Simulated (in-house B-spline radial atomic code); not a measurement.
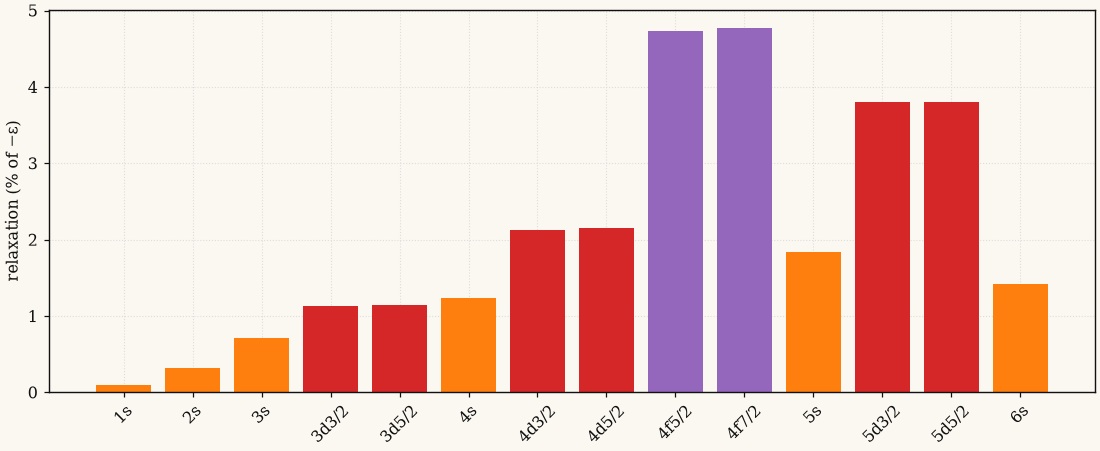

The radon ion Rn²⁺; electrons: [Xe] 4f14 5d10 6s2 6p4 (open shells shared over both j by 2j + 1). All numbers are computed, not measured: Dirac-Hartree-Fock, average of configuration, Fermi nucleus, basis-set limit (an in-house B-spline radial code). One electron is taken from each of the shells shown in turn, and the ion is relaxed; bars are coloured by l. The plot shows the relaxation energy, Koopmans' value −ε less the difference of self-consistent energies, as a share of −ε.

> Read the relaxation energies.

Among the shells shown the largest bar is that of 4f7/2. 1s: −ε = 99.10 keV, relaxed 99.00 keV, relaxation 98.4 eV (0.099 %); 2s: −ε = 18.22 keV, relaxed 18.16 keV, relaxation 58.7 eV (0.32 %); 3s: −ε = 4560 eV, relaxed 4527 eV, relaxation 32.7 eV (0.72 %); 3d3/2: −ε = 3083 eV, relaxed 3048 eV, relaxation 34.9 eV (1.1 %); 3d5/2: −ε = 2952 eV, relaxed 2918 eV, relaxation 34.0 eV (1.2 %); 4s: −ε = 1144 eV, relaxed 1130 eV, relaxation 14.2 eV (1.2 %); 4d3/2: −ε = 606.5 eV, relaxed 593.6 eV, relaxation 12.9 eV (2.1 %); 4d5/2: −ε = 576.3 eV, relaxed 563.9 eV, relaxation 12.4 eV (2.2 %).

Cost: 15 timed runs behind this needed 1.6 to 1.7 s of wall time each (median 1.6 s), on one thread (processor not recorded).
